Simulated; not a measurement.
# A breaking trace: 1,4-phenylene with amine ends, between Au (111) faces with adatoms, part 3 of 6

When does the contact break, and what does it conduct before?

DFT PBE, plane waves, PAW; relaxation of a junction, electrodes held but for their tips (the session's first sound run).

So far, conductance (G₀): step 3 (transmission, displacement -1.2 Å) 0.0440.

### 5. Transmission, displacement -0.6 Å

This step: DFT PBE, plane waves, PAW; transmission of a junction between electrodes.

The transmission is computed for this geometry in the same way.

input.yaml reads:

```yaml
crystal:
  lattice:
    - [8.8246926292, 0.0, 0.0]
    - [4.4123463146, 7.6424079975, 0.0]
    - [0.0, 0.0, 21.2561017437]
  atoms:
    - { symbol: Au, position: [0.833333333, 0.833333333, 0.0] }
    - { symbol: Au, position: [0.833333333, 0.166666667, 0.0] }
    - { symbol: Au, position: [0.833333333, 0.5, 0.0] }
    - { symbol: Au, position: [0.166666667, 0.833333333, 0.0] }
    - { symbol: Au, position: [0.166666667, 0.166666667, 0.0] }
    - { symbol: Au, position: [0.166666667, 0.5, 0.0] }
    - { symbol: Au, position: [0.5, 0.833333333, 0.0] }
    - { symbol: Au, position: [0.5, 0.166666667, 0.0] }
    - { symbol: Au, position: [0.5, 0.5, 0.0] }
    - { symbol: Au, position: [0.944444444, 0.944444444, 0.112992361] }
    - { symbol: Au, position: [0.944444444, 0.277777778, 0.112992361] }
    - { symbol: Au, position: [0.944444444, 0.611111111, 0.112992361] }
    - { symbol: Au, position: [0.277777778, 0.944444444, 0.112992361] }
    - { symbol: Au, position: [0.277777778, 0.277777778, 0.112992361] }
    - { symbol: Au, position: [0.277777778, 0.611111111, 0.112992361] }
    - { symbol: Au, position: [0.611111111, 0.944444444, 0.112992361] }
    - { symbol: Au, position: [0.611111111, 0.277777778, 0.112992361] }
    - { symbol: Au, position: [0.611111111, 0.611111111, 0.112992361] }
    - { symbol: Au, position: [0.055555556, 0.055555556, 0.225984722] }
    - { symbol: Au, position: [0.055555556, 0.388888889, 0.225984722] }
    - { symbol: Au, position: [0.055555556, 0.722222222, 0.225984722] }
    - { symbol: Au, position: [0.388888889, 0.055555556, 0.225984722] }
    - { symbol: Au, position: [0.388888889, 0.388888889, 0.225984722] }
    - { symbol: Au, position: [0.388888889, 0.722222222, 0.225984722] }
    - { symbol: Au, position: [0.722222222, 0.055555556, 0.225984722] }
    - { symbol: Au, position: [0.722222222, 0.388888889, 0.225984722] }
    - { symbol: Au, position: [0.722222222, 0.722222222, 0.225984722] }
    - { symbol: Au, position: [0.4954492356, 0.5091062035, 0.3281933603] }
    - { symbol: "N", position: [0.5579050233, 0.3839564897, 0.4265319089] }
    - { symbol: C, position: [0.5010152542, 0.4976669387, 0.4802991502] }
    - { symbol: C, position: [0.6083206365, 0.5563096545, 0.5060712391] }
    - { symbol: C, position: [0.5476656498, 0.6788021366, 0.5544872011] }
    - { symbol: C, position: [0.373684506, 0.7522320463, 0.5771259111] }
    - { symbol: C, position: [0.2729776454, 0.6791207688, 0.5543586147] }
    - { symbol: C, position: [0.3348817464, 0.5566063266, 0.5059540543] }
    - { symbol: "N", position: [0.2983527162, 0.9029735592, 0.6129994545] }
    - { symbol: H, position: [0.6907602621, 0.3053519915, 0.425439141] }
    - { symbol: H, position: [0.5035493538, 0.3054473851, 0.425393114] }
    - { symbol: H, position: [0.7402993744, 0.5074035895, 0.4878005816] }
    - { symbol: H, position: [0.6311788877, 0.7268416031, 0.5729341615] }
    - { symbol: H, position: [0.1413048357, 0.7273598267, 0.5727174859] }
    - { symbol: H, position: [0.2517125311, 0.5079254967, 0.4875891709] }
    - { symbol: H, position: [0.3816512819, 0.9265202224, 0.6389043275] }
    - { symbol: H, position: [0.191398153, 0.926668156, 0.6388647767] }
    - { symbol: Au, position: [0.5004246194, 0.499263501, 0.6717610236] }
    - { symbol: Au, position: [0.277777778, 0.277777778, 0.774015278] }
    - { symbol: Au, position: [0.277777778, 0.611111111, 0.774015278] }
    - { symbol: Au, position: [0.277777778, 0.944444444, 0.774015278] }
    - { symbol: Au, position: [0.611111111, 0.277777778, 0.774015278] }
    - { symbol: Au, position: [0.611111111, 0.611111111, 0.774015278] }
    - { symbol: Au, position: [0.611111111, 0.944444444, 0.774015278] }
    - { symbol: Au, position: [0.944444444, 0.277777778, 0.774015278] }
    - { symbol: Au, position: [0.944444444, 0.611111111, 0.774015278] }
    - { symbol: Au, position: [0.944444444, 0.944444444, 0.774015278] }
    - { symbol: Au, position: [0.388888889, 0.388888889, 0.887007639] }
    - { symbol: Au, position: [0.388888889, 0.722222222, 0.887007639] }
    - { symbol: Au, position: [0.388888889, 0.055555556, 0.887007639] }
    - { symbol: Au, position: [0.722222222, 0.388888889, 0.887007639] }
    - { symbol: Au, position: [0.722222222, 0.722222222, 0.887007639] }
    - { symbol: Au, position: [0.722222222, 0.055555556, 0.887007639] }
    - { symbol: Au, position: [0.055555556, 0.388888889, 0.887007639] }
    - { symbol: Au, position: [0.055555556, 0.722222222, 0.887007639] }
    - { symbol: Au, position: [0.055555556, 0.055555556, 0.887007639] }
kpoints:
  mp_grid: { grid: [4, 4, 1] }
scf:
  occupations: { method: fermi_dirac, width: 0.1 }
hamiltonian:
  xc: pbe
output:
  transmission:
    leads: [[54, 8]]
    e_range: [-0.42, 0.42]
    de: 0.035
    kmesh: [4, 4]
  write_potential: true
  write_density: true
  volumetric_format: npy
```

Started as:

```bash
$ dft run input.yaml --threads 16 --pin off --max-ram 61440MiB --backend cuda --events-out ev --progress --plain --runs-dir out --max-vram 78GiB
```

Numbers of over 12 decimals in the logs are rounded to 6 here.

The log of the run:

```text
[...]
Crystal: 63 atoms, lattice volume = 1433.552 Å³
Basis set: ecut = 420 eV, 28025 PW (Γ)
Bands: 561, of which v1, the nominal top of the filled ones, is band 468 counted from 1 (467 counted from 0)
Symmetry: 1 space group operations
[...]
k-points: 10 of 16 (time reversal used)
[...]
SCF iter   1: F=—  HF=-620413.907514 eV  |F-HF|=—  |Δ(HF+E_count)|=         —  Δρ=3.93e-3  dr2=3.11e0  ethr=1.77e-3  ⟨swp⟩=5.1  Hψ=19741  notcnv=0  defer=573
[...]
SCF iter   9: F=-620413.761180 eV  HF=-620413.761180 eV  |F-HF|=8.73e-9  |Δ(HF+E_count)|=   9.69e-8  Δρ=1.26e-6  dr2=2.76e-8  ethr=1.07e-11  ⟨swp⟩=12.9  Hψ=24170  notcnv=0
SCF 1 converged in 9 iterations: F = -620413.761180 eV  dr2 = 2.76e-8
[...]
transmission: 28 of 280 steps passed
transmission: 56 of 280 steps passed
[...]
transmission: 259 of 280 steps passed
[...]
SCF converged after 9 iterations
[...]
--- Transmission ---
  basis      : 595 plane waves across, 28 finite elements along
  points     : 10, standing for a mesh of 4 x 4
  on the GPU : 10 of these points
[...]
filled         : 45.3 meV under the level at which it is neutral
    channels       : 7.687500e0 a spin
[...]
junction   : crystal 0 to crystal 0, 0.50 to 19.36 Å
    transmission   : 4.185775e-2 a spin
[...]
resistance     : 2.0294e-1 Ω µm² beyond half of each lead's own
```

Wall time 2.3 min (1 × NVIDIA GB200 with 16 threads of Arm Neoverse V2, shared host); peak memory 10 GiB; 18 min of CPU time.

Numbers from this step:

* energy at zero smearing: -620413.5019 eV
* transmission at the Fermi level: 0.04186
* step of the lead's Hamiltonian: 46.2 meV
* conductance: 0.04265 G₀
* conductance of the bulk lead, a 3×3 cell, mean over the mesh: 7.650 G₀

Transmission, one spin against energy, zero at the Fermi level:

| energy (eV) | transmission, one spin |
| --- | --- |
| -0.420 | 0.0679 |
| -0.385 | 0.0636 |
| -0.315 | 0.0578 |
| -0.280 | 0.0657 |
| -0.210 | 0.0514 |
| -0.175 | 0.0674 |
| -0.140 | 0.0481 |
| -0.070 | 0.0476 |
| -0.035 | 0.0436 |
| 0.000 | 0.0419 |
| 0.035 | 0.0405 |
| 0.070 | 0.0401 |
| 0.140 | 0.0388 |
| 0.175 | 0.0387 |
| 0.210 | 0.0384 |
| 0.280 | 0.0237 |
| 0.315 | 0.0199 |
| 0.385 | 0.0180 |
| 0.420 | 0.0177 |

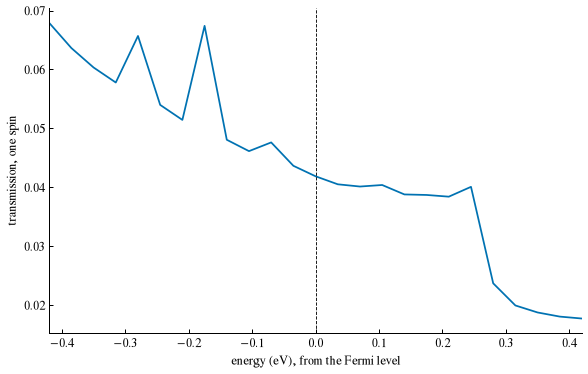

Transmission, one spin, plotted against energy.

The conductance is 0.0427 G₀. The conductance is 0.97 times that of the last run that gave one. The lead's Hamiltonian steps by 46.2 meV, which the program calls too much for a lead. The largest term of the program's error estimate is 65 %, from the steps of its leads' Hamiltonians or their offsets.

### 6. Relaxation of the scattering region, displacement 0 Å

This step: DFT PBE, plane waves, PAW; relaxation of a junction, electrodes held but for their tips.

The electrodes are moved to a displacement of 0 Å, starting from the last relaxed geometry, with the added length put in thirds behind each tip atom and into one gap between the tips; the free atoms then relax.

The cell differs from the one that the last finished run ended in (c 21.256 → 21.856 Å).

input.yaml reads:

```yaml
crystal:
  lattice:
    - [8.8246926292, 0.0, 0.0]
    - [4.4123463146, 7.6424079975, 0.0]
    - [0.0, 0.0, 21.8561017437]
  atoms:
    - { symbol: Au, position: [0.833333333, 0.833333333, 0.0] }
    - { symbol: Au, position: [0.833333333, 0.166666667, 0.0] }
    - { symbol: Au, position: [0.833333333, 0.5, 0.0] }
    - { symbol: Au, position: [0.166666667, 0.833333333, 0.0] }
    - { symbol: Au, position: [0.166666667, 0.166666667, 0.0] }
    - { symbol: Au, position: [0.166666667, 0.5, 0.0] }
    - { symbol: Au, position: [0.5, 0.833333333, 0.0] }
    - { symbol: Au, position: [0.5, 0.166666667, 0.0] }
    - { symbol: Au, position: [0.5, 0.5, 0.0] }
    - { symbol: Au, position: [0.944444444, 0.944444444, 0.109890462] }
    - { symbol: Au, position: [0.944444444, 0.277777778, 0.109890462] }
    - { symbol: Au, position: [0.944444444, 0.611111111, 0.109890462] }
    - { symbol: Au, position: [0.277777778, 0.944444444, 0.109890462] }
    - { symbol: Au, position: [0.277777778, 0.277777778, 0.109890462] }
    - { symbol: Au, position: [0.277777778, 0.611111111, 0.109890462] }
    - { symbol: Au, position: [0.611111111, 0.944444444, 0.109890462] }
    - { symbol: Au, position: [0.611111111, 0.277777778, 0.109890462] }
    - { symbol: Au, position: [0.611111111, 0.611111111, 0.109890462] }
    - { symbol: Au, position: [0.055555556, 0.055555556, 0.219780924] }
    - { symbol: Au, position: [0.055555556, 0.388888889, 0.219780924] }
    - { symbol: Au, position: [0.055555556, 0.722222222, 0.219780924] }
    - { symbol: Au, position: [0.388888889, 0.055555556, 0.219780924] }
    - { symbol: Au, position: [0.388888889, 0.388888889, 0.219780924] }
    - { symbol: Au, position: [0.388888889, 0.722222222, 0.219780924] }
    - { symbol: Au, position: [0.722222222, 0.055555556, 0.219780924] }
    - { symbol: Au, position: [0.722222222, 0.388888889, 0.219780924] }
    - { symbol: Au, position: [0.722222222, 0.722222222, 0.219780924] }
    - { symbol: Au, position: [0.495449236, 0.509106203, 0.328334464] }
    - { symbol: "N", position: [0.557905023, 0.38395649, 0.423973395] }
    - { symbol: C, position: [0.501015254, 0.497666939, 0.476264602] }
    - { symbol: C, position: [0.608320637, 0.556309655, 0.501329188] }
    - { symbol: C, position: [0.54766565, 0.678802137, 0.548416021] }
    - { symbol: C, position: [0.373684506, 0.752232046, 0.570433247] }
    - { symbol: C, position: [0.272977645, 0.679120769, 0.548290965] }
    - { symbol: C, position: [0.334881746, 0.556606327, 0.501215221] }
    - { symbol: "N", position: [0.298352716, 0.902973559, 0.60532198] }
    - { symbol: H, position: [0.690760262, 0.305351992, 0.422910626] }
    - { symbol: H, position: [0.503549354, 0.305447385, 0.422865862] }
    - { symbol: H, position: [0.740299374, 0.507403589, 0.483560102] }
    - { symbol: H, position: [0.631178888, 0.726841603, 0.566356571] }
    - { symbol: H, position: [0.141304836, 0.727359827, 0.566145843] }
    - { symbol: H, position: [0.251712531, 0.507925497, 0.483354495] }
    - { symbol: H, position: [0.381651282, 0.926520222, 0.639666467] }
    - { symbol: H, position: [0.191398153, 0.926668156, 0.639628002] }
    - { symbol: Au, position: [0.500424619, 0.499263501, 0.671621172] }
    - { symbol: Au, position: [0.277777778, 0.277777778, 0.780219076] }
    - { symbol: Au, position: [0.277777778, 0.611111111, 0.780219076] }
    - { symbol: Au, position: [0.277777778, 0.944444444, 0.780219076] }
    - { symbol: Au, position: [0.611111111, 0.277777778, 0.780219076] }
    - { symbol: Au, position: [0.611111111, 0.611111111, 0.780219076] }
    - { symbol: Au, position: [0.611111111, 0.944444444, 0.780219076] }
    - { symbol: Au, position: [0.944444444, 0.277777778, 0.780219076] }
    - { symbol: Au, position: [0.944444444, 0.611111111, 0.780219076] }
    - { symbol: Au, position: [0.944444444, 0.944444444, 0.780219076] }
    - { symbol: Au, position: [0.388888889, 0.388888889, 0.890109538] }
    - { symbol: Au, position: [0.388888889, 0.722222222, 0.890109538] }
    - { symbol: Au, position: [0.388888889, 0.055555556, 0.890109538] }
    - { symbol: Au, position: [0.722222222, 0.388888889, 0.890109538] }
    - { symbol: Au, position: [0.722222222, 0.722222222, 0.890109538] }
    - { symbol: Au, position: [0.722222222, 0.055555556, 0.890109538] }
    - { symbol: Au, position: [0.055555556, 0.388888889, 0.890109538] }
    - { symbol: Au, position: [0.055555556, 0.722222222, 0.890109538] }
    - { symbol: Au, position: [0.055555556, 0.055555556, 0.890109538] }
kpoints:
  mp_grid: { grid: [2, 2, 1] }
scf:
  occupations: { method: fermi_dirac, width: 0.1 }
hamiltonian:
  xc: pbe
relax:
  constraints:
    - { sites: [0, 1, 2, 3, 4, 5, 6, 7, 8, 9, 10, 11, 12, 13, 14, 15, 16, 17, 18, 19, 20, 21, 22, 23, 24, 25, 26, 45, 46, 47, 48, 49, 50, 51, 52, 53, 54, 55, 56, 57, 58, 59, 60, 61, 62] }
  f_tol: 0.05
  max_steps: 45
```

The log of the run:

```text
[...]
Crystal: 63 atoms, lattice volume = 1474.017 Å³
Basis set: ecut = 420 eV, 28879 PW (Γ), exchange–correlation on 120×120×300 points (8 copies of the dense FFT grid, shifted against one another)
Bands: 561, of which v1, the nominal top of the filled ones, is band 468 counted from 1 (467 counted from 0)
Symmetry: 1 space group operations
[...]
k-points: 4
[...]
- { symbol: H, position: [0.726227, 0.535365, 0.475488] }
    - { symbol: H, position: [0.621608, 0.745226, 0.561217] }
    - { symbol: H, position: [0.132146, 0.746082, 0.560887] }
    - { symbol: H, position: [0.237542, 0.536229, 0.475157] }
    - { symbol: H, position: [0.388228, 0.913075, 0.635078] }
    - { symbol: H, position: [0.197802, 0.913350, 0.634967] }
[...]
- { symbol: Au, position: [0.722222, 0.055555556, 0.890110] }
    - { symbol: Au, position: [0.055556, 0.388889, 0.890110] }
    - { symbol: Au, position: [0.055556, 0.722222, 0.890110] }
    - { symbol: Au, position: [0.055556, 0.055555556, 0.890110] }
[key lines of the parts left out:]
SCF converged after 8 iterations
```

It took 7.2 s on 1 × NVIDIA GB200 with 16 threads; peak memory 1.6 GiB.

The steps of the relaxation:

| step | energy less that of the first step (eV) | largest force component (eV/Å) |
| --- | --- | --- |
| 1 | 0.0000 | 5.0228 |
| 2 | -0.6805 | 2.4439 |
| 3 | -0.7865 | 0.9790 |
| 4 | -0.8132 | 0.3055 |
| 5 | -0.8192 | 0.0525 |
| 6 | -0.8208 | 0.0250 |

The atoms that moved most (Å):

| atom | dx | dy | dz | length |
| --- | --- | --- | --- | --- |
| H42 | 0.000 | 0.216 | -0.179 | 0.281 |
| H39 | -0.001 | 0.214 | -0.176 | 0.277 |
| C35 | 0.000 | 0.198 | -0.162 | 0.256 |
| C31 | -0.002 | 0.196 | -0.161 | 0.254 |
| C30 | 0.000 | 0.195 | -0.161 | 0.253 |
| N29 | 0.000 | 0.169 | -0.149 | 0.226 |
| Au45 | 0.000 | -0.012 | 0.214 | 0.214 |
| C34 | 0.002 | 0.164 | -0.133 | 0.211 |

The largest force component on a free atom ends at 0.025 eV/Å, under the limit of 0.05. 

### 7. Transmission between the leads, displacement 0 Å

This step: DFT PBE, plane waves, PAW; transmission of a junction between electrodes.

The transmission is computed for this geometry in the same way.

input.yaml: that of step 6 with these lines changed.

```diff
@@ -33,20 +33,20 @@
     - { symbol: Au, position: [0.722222222, 0.722222222, 0.219780924] }
-    - { symbol: Au, position: [0.495449236, 0.509106203, 0.328334464] }
-    - { symbol: "N", position: [0.557905023, 0.38395649, 0.423973395] }
-    - { symbol: C, position: [0.501015254, 0.497666939, 0.476264602] }
-    - { symbol: C, position: [0.608320637, 0.556309655, 0.501329188] }
-    - { symbol: C, position: [0.54766565, 0.678802137, 0.548416021] }
-    - { symbol: C, position: [0.373684506, 0.752232046, 0.570433247] }
-    - { symbol: C, position: [0.272977645, 0.679120769, 0.548290965] }
-    - { symbol: C, position: [0.334881746, 0.556606327, 0.501215221] }
-    - { symbol: "N", position: [0.298352716, 0.902973559, 0.60532198] }
-    - { symbol: H, position: [0.690760262, 0.305351992, 0.422910626] }
-    - { symbol: H, position: [0.503549354, 0.305447385, 0.422865862] }
-    - { symbol: H, position: [0.740299374, 0.507403589, 0.483560102] }
-    - { symbol: H, position: [0.631178888, 0.726841603, 0.566356571] }
-    - { symbol: H, position: [0.141304836, 0.727359827, 0.566145843] }
-    - { symbol: H, position: [0.251712531, 0.507925497, 0.483354495] }
-    - { symbol: H, position: [0.381651282, 0.926520222, 0.639666467] }
-    - { symbol: H, position: [0.191398153, 0.926668156, 0.639628002] }
-    - { symbol: Au, position: [0.500424619, 0.499263501, 0.671621172] }
+    - { symbol: Au, position: [0.4938466491, 0.5123042532, 0.3196380855] }
+    - { symbol: "N", position: [0.5467768747, 0.406131536, 0.4171502987] }
+    - { symbol: C, position: [0.4881824274, 0.523223128, 0.4689007954] }
+    - { symbol: C, position: [0.5953016993, 0.5820074106, 0.4939686731] }
+    - { symbol: C, position: [0.5366237684, 0.7000616497, 0.5424015222] }
+    - { symbol: C, position: [0.3665919711, 0.7662294608, 0.5666228138] }
+    - { symbol: C, position: [0.2625148283, 0.7005487586, 0.5422130514] }
+    - { symbol: C, position: [0.3219833736, 0.5824882328, 0.4937862293] }
+    - { symbol: "N", position: [0.2994295451, 0.9005406862, 0.6091589005] }
+    - { symbol: H, position: [0.6796514081, 0.3268754928, 0.4175772864] }
+    - { symbol: H, position: [0.4930455494, 0.3269731021, 0.4175209718] }
+    - { symbol: H, position: [0.7262272474, 0.5353648368, 0.475488116] }
+    - { symbol: H, position: [0.6216082855, 0.7452260676, 0.561217289] }
+    - { symbol: H, position: [0.1321462385, 0.7460817906, 0.5608869301] }
+    - { symbol: H, position: [0.2375421802, 0.5362289028, 0.4751566231] }
+    - { symbol: H, position: [0.3882284559, 0.9130751356, 0.6350782733] }
+    - { symbol: H, position: [0.1978023867, 0.913349539, 0.6349669852] }
+    - { symbol: Au, position: [0.5011425002, 0.4977454647, 0.6814036269] }
     - { symbol: Au, position: [0.277777778, 0.277777778, 0.780219076] }
@@ -70,3 +70,3 @@
 kpoints:
-  mp_grid: { grid: [2, 2, 1] }
+  mp_grid: { grid: [4, 4, 1] }
 scf:
@@ -75,6 +75,10 @@
   xc: pbe
-relax:
-  constraints:
-    - { sites: [0, 1, 2, 3, 4, 5, 6, 7, 8, 9, 10, 11, 12, 13, 14, 15, 16, 17, 18, 19, 20, 21, 22, 23, 24, 25, 26, 45, 46, 47, 48, 49, 50, 51, 52, 53, 54, 55, 56, 57, 58, 59, 60, 61, 62] }
-  f_tol: 0.05
-  max_steps: 45
+output:
+  transmission:
+    leads: [[54, 8]]
+    e_range: [-0.42, 0.42]
+    de: 0.035
+    kmesh: [4, 4]
+  write_potential: true
+  write_density: true
+  volumetric_format: npy
```

The log of the run:

```text
[...]
Crystal: 63 atoms, lattice volume = 1474.017 Å³
Basis set: ecut = 420 eV, 28879 PW (Γ)
Bands: 561, of which v1, the nominal top of the filled ones, is band 468 counted from 1 (467 counted from 0)
Symmetry: 1 space group operations
[...]
k-points: 10 of 16 (time reversal used)
[...]
transmission: 297 of 330 steps passed
[...]
SCF converged after 9 iterations
[...]
--- Transmission ---
  basis      : 595 plane waves across, 33 finite elements along
  points     : 10, standing for a mesh of 4 x 4
  on the GPU : 10 of these points
[...]
filled         : 45.0 meV under the level at which it is neutral
    channels       : 7.687500e0 a spin
[...]
junction   : crystal 0 to crystal 0, 0.50 to 19.96 Å
    transmission   : 1.510591e-2 a spin
[...]
resistance     : 5.6421e-1 Ω µm² beyond half of each lead's own
```

Run time: 2.3 min. Hardware: 1 × NVIDIA GB200 with 16 threads; peak memory 11 GiB.

The conductance is 0.0154 G₀. The conductance is 0.36 times that of the last run that gave one. The lead's Hamiltonian steps by 45.7 meV, which the program calls too much for a lead. The largest term of the program's error estimate is 49 %, from the k-mesh.

[end of part 3 of 6]

[Logs are printed without paths, hosts, clocks, repeated set-up lines and the standing remarks that a program may print on its own settings, such as how far it seeks lower states.]

[Hosts, paths, dates, database ids (printed as entryN), source tags and the programs' standing remarks are cut or masked in the printed files.]
